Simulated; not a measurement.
## Molecular dynamics, with input and output: Ru₁₈P (part 1 of 3)

System: Ru₁₈P (slab, 19 atoms in the cell).
Method: DFT PBEsol, scalar-relativistic, plane waves, PAW, PAW set soft_1, no spin polarisation.

The input holds or restrains some coordinates. It belongs to a series of runs on one base structure; here: dynamics from the last frame of the run before. Figures and captions count atoms from 1; the log counts them from 0 in places.

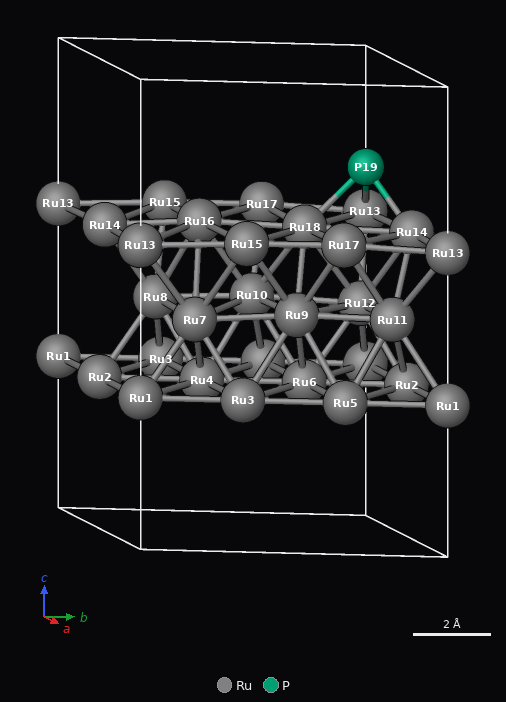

Fig. 1: The structure as given in the input (ball-and-stick view of the cell of the calculation, with the vacuum cut short, seen slightly off an axis; atoms are numbered from 1 in the order of the input). An atom can appear more than once, as a periodic image.

**Input file**
```yaml
crystal:
  lattice:
    - [5.4, 0.0, 0.0]
    - [4.05, 7.014806, 0.0]
    - [0.0, 0.0, 15.2768]
  atoms:
    - { symbol: Ru, position: [0.0, 0.0, 0.0654587] }
    - { symbol: Ru, position: [0.5, 0.0, 0.0654587] }
    - { symbol: Ru, position: [0.0, 0.3333333, 0.0654587] }
    - { symbol: Ru, position: [0.5, 0.3333333, 0.0654587] }
    - { symbol: Ru, position: [0.0, 0.6666667, 0.0654587] }
    - { symbol: Ru, position: [0.5, 0.6666667, 0.0654587] }
    - { symbol: Ru, position: [-0.18442813, 0.225511, 0.19267402] }
    - { symbol: Ru, position: [0.31059205, 0.2325775, 0.1959619] }
    - { symbol: Ru, position: [-0.22233689, 0.56787753, 0.20228253] }
    - { symbol: Ru, position: [0.31660864, 0.54523767, 0.20293298] }
    - { symbol: Ru, position: [-0.17596063, 0.86732833, 0.20180892] }
    - { symbol: Ru, position: [0.30325067, 0.9015456, 0.19285412] }
    - { symbol: Ru, position: [-0.0386627, 0.00994878, 0.331056] }
    - { symbol: Ru, position: [0.47769575, 0.02305548, 0.3318325] }
    - { symbol: Ru, position: [-0.02298419, 0.35193285, 0.33923056] }
    - { symbol: Ru, position: [0.43845403, 0.34207528, 0.34056928] }
    - { symbol: Ru, position: [-0.04125754, 0.67312103, 0.33958316] }
    - { symbol: Ru, position: [0.46035241, 0.6786253, 0.33496997] }
    - { symbol: P, position: [0.32138864, -0.08505134, 0.43388063] }
basis:
  ecutwfc: 420.0
kpoints:
  mp_grid: { grid: [2, 2, 1] }
hamiltonian:
  xc: pbesol
  pseudopotentials: { kind: paw, paw: { folder: soft_1 } }
scf:
  occupations: { method: fermi_dirac, width: 0.05 }
  lower_state_search: "off"
md:
  timestep: 2
  n_steps: 300
  ensemble: nvt_langevin
  temperature: 1800.0
  initial_velocities: maxwell_boltzmann
  seed: 906096
  friction: 0.02
  constraints: [{ sites: [0, 1, 2, 3, 4, 5] }]
```

Hardware: 4 threads of Intel Xeon (Sapphire Rapids), 32 GiB of memory available, shared host.

Launch command:
```bash
dft run input.yaml --threads 4 --pin off --max-ram 10240MiB --backend cpu --events-out ev --progress --plain --runs-dir out
```

**What the program printed**
```
Warning: md: disabling space-group detection — thermal motion breaks the input geometry's symmetry, so no spatial operation reduces the k-mesh or symmetrises the density; time reversal is kept, so that k and −k are solved as one point where they differ and the mesh holds both, and exact exchange and, on two spinor components, a DFT+U term hold to it where the run has them: on two components no moment then forms, and a state that bears one, which a typed moment (crystal.atoms[].spin; refused beside efield: under a hybrid functional) reaches, can lie lower, under hf by electronvolts; crystal.symmetry.detect: false (a key that needs symmetry detection or time reversal refuses this as the deck is read) with time_reversal: false beside it drops time reversal too
Warning: [file] the record states the generating functional pbe (its physics header spells it `PBE`), which answers neither for hamiltonian.xc's functional nor for the pbesol family's — results may be inconsistent (PPs are generated against a specific XC)
Warning: [file] the record states the generating functional pbe (its physics header spells it `PBE`), which answers neither for hamiltonian.xc's functional nor for the pbesol family's — results may be inconsistent (PPs are generated against a specific XC)
Engine: dft, x86_64-unknown-linux-gnu
Pseudopotentials: kind: paw
Pseudopotential: Ru, paw, valence charge 16, recommended cutoff 420 eV (normal), [file]
Pseudopotential: P, paw, valence charge 5, recommended cutoff 420 eV (normal), [file]
Functional definition: PBEsol
  exchange = pbesol_x
  correlation = pbesol_c
Crystal: 19 atoms, lattice volume = 578.684 Å³
Basis set: ecut = 420 eV, 11257 PW (Γ), exchange–correlation on 80×120×216 points (8 copies of the dense FFT grid, shifted against one another)
Bands: 176, of which v1, the nominal top of the filled ones, is band 147 counted from 1 (146 counted from 0)
Symmetry: 1 space group operations
k-points: 4
Non-local potential: Ru, projectors of the file, l = 0: 3, l = 1: 2, l = 2: 2, l = 3: 1
Non-local potential: P, projectors of the file, l = 0: 2, l = 1: 2, l = 2: 1
PAW form: soft (Blöchl's): semilocal exchange-correlation on the pseudo side does not see the compensation charge
PAW frozen core: Ru, regenerated for the run's functional, and the local potential with it (the file was generated under x = pbe(κ = 0.804, μ = 0.2195149727645171), c = pbe(β = 0.06672455060314922))
PAW frozen core: P, regenerated for the run's functional, and the local potential with it (the file was generated under x = pbe(κ = 0.804, μ = 0.2195149727645171), c = pbe(β = 0.06672455060314922))
PAW one-centre angular grid: Ru, 590 points (default); XC on 64 Gauss nodes
PAW one-centre angular grid: P, 110 points (default); XC on 64 Gauss nodes
Initial density: superposition of atomic densities (neutral atoms: chi_scale 0, normalization atom)
Initial wavefunctions: pseudopotential atomic-orbital guess
Functional: x = pbesol(κ = 0.804, μ = 0.12345679012345678), c = pbesol(β = 0.046)
SCF iter   1: F=—  HF=-105438.673093 eV  |F-HF|=—  |Δ(HF+E_count)|=         —  Δρ=8.07e-2  dr2=4.76e1  ethr=3.10e-3  ⟨swp⟩=8.0  Hψ=3083  notcnv=0  defer=9
preconditioner: auto → LDOS  [insulator: Δε(μ)=0.173 eV  Ē_g=5.057 eV  σ=0.050 eV  W_gap=0.70  n_scr=140 (ndim 8)  ℏωp=18.8 eV  f_vac=0.468  D(μ)=7.70/eV (n_scr^D=36)  ε∞_Penn≈14.9  β→1.0]
SCF iter   2: F=—  HF=-105445.960737 eV  |F-HF|=—  |Δ(HF+E_count)|=    7.29e0  Δρ=9.52e-2  dr2=8.49e1  ethr=3.10e-3  ⟨swp⟩=4.0  Hψ=1967  notcnv=0  defer=21
SCF iter   3: F=—  HF=-105425.457864 eV  |F-HF|=—  |Δ(HF+E_count)|=    2.05e1  Δρ=1.43e-2  dr2=1.46e0  ethr=3.10e-3  ⟨swp⟩=3.0  Hψ=1897  notcnv=0  defer=11
SCF iter   4: F=—  HF=-105425.135568 eV  |F-HF|=—  |Δ(HF+E_count)|=   3.22e-1  Δρ=3.53e-3  dr2=1.31e-1  ethr=4.99e-4  ⟨swp⟩=3.2  Hψ=1812  notcnv=0  defer=16
SCF iter   5: F=—  HF=-105425.123152 eV  |F-HF|=—  |Δ(HF+E_count)|=   1.24e-2  Δρ=1.05e-3  dr2=1.16e-2  ethr=4.46e-5  ⟨swp⟩=2.0  Hψ=1087  notcnv=0  defer=16
SCF iter   6: F=—  HF=-105425.123716 eV  |F-HF|=—  |Δ(HF+E_count)|=   5.64e-4  Δρ=3.85e-4  dr2=1.43e-3  ethr=3.96e-6  ⟨swp⟩=2.0  Hψ=988  notcnv=0  defer=16
SCF iter   7: F=—  HF=-105425.124017 eV  |F-HF|=—  |Δ(HF+E_count)|=   3.02e-4  Δρ=1.80e-4  dr2=4.01e-4  ethr=4.88e-7  ⟨swp⟩=2.0  Hψ=1008  notcnv=0  defer=16
SCF iter   8: F=—  HF=-105425.124039 eV  |F-HF|=—  |Δ(HF+E_count)|=   2.19e-5  Δρ=8.61e-5  dr2=1.33e-4  ethr=1.37e-7  ⟨swp⟩=2.0  Hψ=934  notcnv=0  defer=16
SCF iter   9: F=—  HF=-105425.124038 eV  |F-HF|=—  |Δ(HF+E_count)|=   1.15e-6  Δρ=3.25e-5  dr2=1.83e-5  ethr=4.54e-8  ⟨swp⟩=2.0  Hψ=961  notcnv=0  defer=16
SCF iter  10: F=—  HF=-105425.125148 eV  |F-HF|=—  |Δ(HF+E_count)|=   1.11e-3  Δρ=1.34e-5  dr2=4.16e-6  ethr=6.25e-9  ⟨swp⟩=2.0  Hψ=878  notcnv=0  defer=16
SCF iter  11: F=—  HF=-105425.125149 eV  |F-HF|=—  |Δ(HF+E_count)|=   4.21e-7  Δρ=6.18e-6  dr2=5.11e-7  ethr=1.42e-9  ⟨swp⟩=2.0  Hψ=956  notcnv=0  defer=16
SCF iter  12: F=—  HF=-105425.125149 eV  |F-HF|=—  |Δ(HF+E_count)|=   4.94e-8  Δρ=2.45e-6  dr2=6.92e-8  ethr=1.74e-10  ⟨swp⟩=2.2  Hψ=877  notcnv=0  defer=16
SCF iter  13: F=-105425.125149 eV  HF=-105425.125149 eV  |F-HF|=6.43e-9  |Δ(HF+E_count)|=   2.70e-8  Δρ=1.12e-6  dr2=1.79e-8  ethr=6.48e-12  ⟨swp⟩=5.0  Hψ=2470  notcnv=0
SCF 1 converged in 13 iterations: F = -105425.125149 eV  dr2 = 1.79e-8
  greatest PAW one-centre occupation: 1.000 electrons in one spin orbital (limit 2), on the Ru atom at site 13 (counted from 0), in its partial waves of l = 0
md step     0: t =     0.00 fs  T =  1800.0 K  F+E_penalty+E_count = -105425.12514889 eV  E_kin = 3.024684 eV  (13 SCF iters)
Initial density: handed on by an earlier stage of this run
Initial wavefunctions: those handed on with the density
iter 1 solved again at ethr=4.68e-6 eV; its pass at ethr=3.10e-3 eV (dr2=1.37e-2 eV) is discarded
SCF iter   1: F=—  HF=-105425.154537 eV  |F-HF|=—  |Δ(HF+E_count)|=         —  Δρ=1.50e-3  dr2=1.25e-2  ethr=4.68e-6  ⟨swp⟩=3.0  Hψ=3831  notcnv=0
preconditioner: auto → LDOS  [metal: Δε(μ)=0.076 eV  Ē_g=4.575 eV  σ=0.050 eV  W_gap=0.35  n_scr=140 (ndim 8)  ℏωp=18.8 eV  f_vac=0.475  D(μ)=13.11/eV (n_scr^D=80)  β→1.0]
SCF iter   2: F=—  HF=-105425.154196 eV  |F-HF|=—  |Δ(HF+E_count)|=   3.40e-4  Δρ=1.19e-3  dr2=1.53e-2  ethr=4.26e-6  ⟨swp⟩=3.0  Hψ=1234  notcnv=0
SCF iter   3: F=—  HF=-105425.152301 eV  |F-HF|=—  |Δ(HF+E_count)|=   1.90e-3  Δρ=3.43e-4  dr2=1.40e-3  ethr=4.26e-6  ⟨swp⟩=2.0  Hψ=1002  notcnv=0
SCF iter   4: F=—  HF=-105425.152178 eV  |F-HF|=—  |Δ(HF+E_count)|=   1.23e-4  Δρ=7.26e-5  dr2=4.83e-5  ethr=4.76e-7  ⟨swp⟩=2.0  Hψ=1004  notcnv=0
SCF iter   5: F=—  HF=-105425.152224 eV  |F-HF|=—  |Δ(HF+E_count)|=   4.61e-5  Δρ=3.24e-5  dr2=1.05e-5  ethr=1.65e-8  ⟨swp⟩=2.2  Hψ=1346  notcnv=0
SCF iter   6: F=—  HF=-105425.153276 eV  |F-HF|=—  |Δ(HF+E_count)|=   1.05e-3  Δρ=8.74e-6  dr2=4.71e-7  ethr=3.59e-9  ⟨swp⟩=2.2  Hψ=1025  notcnv=0
SCF iter   7: F=—  HF=-105425.153276 eV  |F-HF|=—  |Δ(HF+E_count)|=   1.73e-7  Δρ=4.47e-6  dr2=2.92e-7  ethr=1.61e-10  ⟨swp⟩=2.2  Hψ=1218  notcnv=0
SCF iter   8: F=—  HF=-105425.153276 eV  |F-HF|=—  |Δ(HF+E_count)|=   5.49e-8  Δρ=1.74e-6  dr2=4.10e-8  ethr=9.98e-11  ⟨swp⟩=2.0  Hψ=1031  notcnv=0
SCF iter   9: F=-105425.153276 eV  HF=-105425.153276 eV  |F-HF|=1.03e-9  |Δ(HF+E_count)|=   5.82e-9  Δρ=5.65e-7  dr2=3.65e-9  ethr=6.48e-12  ⟨swp⟩=5.2  Hψ=2380  notcnv=0
SCF 2 converged in 9 iterations: F = -105425.153276 eV  dr2 = 3.65e-9
md step     1: t =     2.00 fs  T =  1744.0 K  F+E_penalty+E_count = -105425.15327608 eV  E_kin = 2.930664 eV  (9 SCF iters)
[... from here on the SCF iterations and repeated set-up lines of each step are left out, up to the last step ...]
md step     2: t =     4.00 fs  T =  1596.4 K  F+E_penalty+E_count = -105425.15354959 eV  E_kin = 2.682594 eV  (9 SCF iters)
md step     3: t =     6.00 fs  T =  1584.1 K  F+E_penalty+E_count = -105425.13992339 eV  E_kin = 2.661949 eV  (9 SCF iters)
md step     4: t =     8.00 fs  T =  1854.5 K  F+E_penalty+E_count = -105425.12854563 eV  E_kin = 3.116216 eV  (9 SCF iters)
md step     5: t =    10.00 fs  T =  1881.6 K  F+E_penalty+E_count = -105425.09978726 eV  E_kin = 3.161826 eV  (7 SCF iters)
md step     6: t =    12.00 fs  T =  2058.2 K  F+E_penalty+E_count = -105425.04463786 eV  E_kin = 3.458545 eV  (7 SCF iters)
md step     7: t =    14.00 fs  T =  1811.2 K  F+E_penalty+E_count = -105424.97317525 eV  E_kin = 3.043530 eV  (7 SCF iters)
md step     8: t =    16.00 fs  T =  1943.8 K  F+E_penalty+E_count = -105424.89833285 eV  E_kin = 3.266382 eV  (7 SCF iters)
md step     9: t =    18.00 fs  T =  1895.4 K  F+E_penalty+E_count = -105424.80056463 eV  E_kin = 3.185010 eV  (6 SCF iters)
md step    10: t =    20.00 fs  T =  1961.4 K  F+E_penalty+E_count = -105424.67198895 eV  E_kin = 3.295833 eV  (9 SCF iters)
md step    11: t =    22.00 fs  T =  2201.3 K  F+E_penalty+E_count = -105424.52872423 eV  E_kin = 3.699067 eV  (7 SCF iters)
md step    12: t =    24.00 fs  T =  2274.0 K  F+E_penalty+E_count = -105424.36620104 eV  E_kin = 3.821264 eV  (7 SCF iters)
md step    13: t =    26.00 fs  T =  2092.6 K  F+E_penalty+E_count = -105424.17389231 eV  E_kin = 3.516399 eV  (7 SCF iters)
md step    14: t =    28.00 fs  T =  1657.9 K  F+E_penalty+E_count = -105423.98452374 eV  E_kin = 2.785905 eV  (6 SCF iters)
md step    15: t =    30.00 fs  T =  1562.9 K  F+E_penalty+E_count = -105423.81735426 eV  E_kin = 2.626258 eV  (7 SCF iters)
md step    16: t =    32.00 fs  T =  1529.2 K  F+E_penalty+E_count = -105423.64910665 eV  E_kin = 2.569703 eV  (6 SCF iters)
md step    17: t =    34.00 fs  T =  1255.3 K  F+E_penalty+E_count = -105423.48712070 eV  E_kin = 2.109364 eV  (6 SCF iters)
md step    18: t =    36.00 fs  T =  1367.2 K  F+E_penalty+E_count = -105423.33598365 eV  E_kin = 2.297365 eV  (6 SCF iters)
md step    19: t =    38.00 fs  T =  1288.9 K  F+E_penalty+E_count = -105423.19348365 eV  E_kin = 2.165819 eV  (7 SCF iters)
md step    20: t =    40.00 fs  T =  1332.4 K  F+E_penalty+E_count = -105423.07015553 eV  E_kin = 2.238856 eV  (8 SCF iters)
md step    21: t =    42.00 fs  T =  1489.1 K  F+E_penalty+E_count = -105422.94423773 eV  E_kin = 2.502259 eV  (6 SCF iters)
md step    22: t =    44.00 fs  T =  1798.0 K  F+E_penalty+E_count = -105422.78482039 eV  E_kin = 3.021366 eV  (7 SCF iters)
md step    23: t =    46.00 fs  T =  1823.3 K  F+E_penalty+E_count = -105422.60793015 eV  E_kin = 3.063832 eV  (7 SCF iters)
md step    24: t =    48.00 fs  T =  1711.3 K  F+E_penalty+E_count = -105422.42117947 eV  E_kin = 2.875569 eV  (6 SCF iters)
md step    25: t =    50.00 fs  T =  1510.4 K  F+E_penalty+E_count = -105422.26601212 eV  E_kin = 2.538085 eV  (6 SCF iters)
md step    26: t =    52.00 fs  T =  1361.6 K  F+E_penalty+E_count = -105422.18089123 eV  E_kin = 2.288036 eV  (6 SCF iters)
md step    27: t =    54.00 fs  T =  1338.8 K  F+E_penalty+E_count = -105422.14753485 eV  E_kin = 2.249690 eV  (7 SCF iters)
md step    28: t =    56.00 fs  T =  1226.6 K  F+E_penalty+E_count = -105422.14960048 eV  E_kin = 2.061110 eV  (7 SCF iters)
md step    29: t =    58.00 fs  T =  1314.8 K  F+E_penalty+E_count = -105422.16704542 eV  E_kin = 2.209297 eV  (7 SCF iters)
md step    30: t =    60.00 fs  T =  1435.0 K  F+E_penalty+E_count = -105422.21908221 eV  E_kin = 2.411374 eV  (8 SCF iters)
md step    31: t =    62.00 fs  T =  1375.9 K  F+E_penalty+E_count = -105422.35320388 eV  E_kin = 2.312029 eV  (7 SCF iters)
md step    32: t =    64.00 fs  T =  1399.9 K  F+E_penalty+E_count = -105422.51651434 eV  E_kin = 2.352356 eV  (7 SCF iters)
md step    33: t =    66.00 fs  T =  1785.1 K  F+E_penalty+E_count = -105422.67688541 eV  E_kin = 2.999644 eV  (6 SCF iters)
md step    34: t =    68.00 fs  T =  1932.2 K  F+E_penalty+E_count = -105422.86457850 eV  E_kin = 3.246789 eV  (7 SCF iters)
md step    35: t =    70.00 fs  T =  2010.7 K  F+E_penalty+E_count = -105423.06481492 eV  E_kin = 3.378705 eV  (7 SCF iters)
md step    36: t =    72.00 fs  T =  2147.5 K  F+E_penalty+E_count = -105423.28343323 eV  E_kin = 3.608535 eV  (7 SCF iters)
md step    37: t =    74.00 fs  T =  2131.5 K  F+E_penalty+E_count = -105423.48276979 eV  E_kin = 3.581781 eV  (6 SCF iters)
md step    38: t =    76.00 fs  T =  2226.8 K  F+E_penalty+E_count = -105423.62918002 eV  E_kin = 3.741928 eV  (7 SCF iters)
md step    39: t =    78.00 fs  T =  2381.9 K  F+E_penalty+E_count = -105423.75651890 eV  E_kin = 4.002444 eV  (7 SCF iters)
md step    40: t =    80.00 fs  T =  2410.4 K  F+E_penalty+E_count = -105423.86396260 eV  E_kin = 4.050460 eV  (9 SCF iters)
md step    41: t =    82.00 fs  T =  2461.6 K  F+E_penalty+E_count = -105423.92725075 eV  E_kin = 4.136438 eV  (7 SCF iters)
md step    42: t =    84.00 fs  T =  2298.6 K  F+E_penalty+E_count = -105423.96936705 eV  E_kin = 3.862590 eV  (7 SCF iters)
md step    43: t =    86.00 fs  T =  2272.1 K  F+E_penalty+E_count = -105424.00486751 eV  E_kin = 3.818055 eV  (7 SCF iters)
md step    44: t =    88.00 fs  T =  2543.2 K  F+E_penalty+E_count = -105424.01766593 eV  E_kin = 4.273562 eV  (7 SCF iters)
md step    45: t =    90.00 fs  T =  2483.9 K  F+E_penalty+E_count = -105424.00388750 eV  E_kin = 4.173825 eV  (6 SCF iters)
md step    46: t =    92.00 fs  T =  2474.0 K  F+E_penalty+E_count = -105423.96363804 eV  E_kin = 4.157341 eV  (7 SCF iters)
md step    47: t =    94.00 fs  T =  2793.3 K  F+E_penalty+E_count = -105423.88059021 eV  E_kin = 4.693746 eV  (7 SCF iters)
md step    48: t =    96.00 fs  T =  2301.1 K  F+E_penalty+E_count = -105423.75307073 eV  E_kin = 3.866758 eV  (6 SCF iters)
md step    49: t =    98.00 fs  T =  2266.9 K  F+E_penalty+E_count = -105423.61147544 eV  E_kin = 3.809207 eV  (6 SCF iters)
md step    50: t =   100.00 fs  T =  1898.3 K  F+E_penalty+E_count = -105423.49440290 eV  E_kin = 3.189788 eV  (8 SCF iters)
md step    51: t =   102.00 fs  T =  2333.8 K  F+E_penalty+E_count = -105423.41256692 eV  E_kin = 3.921634 eV  (7 SCF iters)
```

Cost: the PBEsol dynamics run behind this (19 atoms in its input) took 20 min (wall time) on 4 threads of Intel Xeon Platinum 8488C (Sapphire Rapids). The machine was shared with other jobs. The program was a development build.
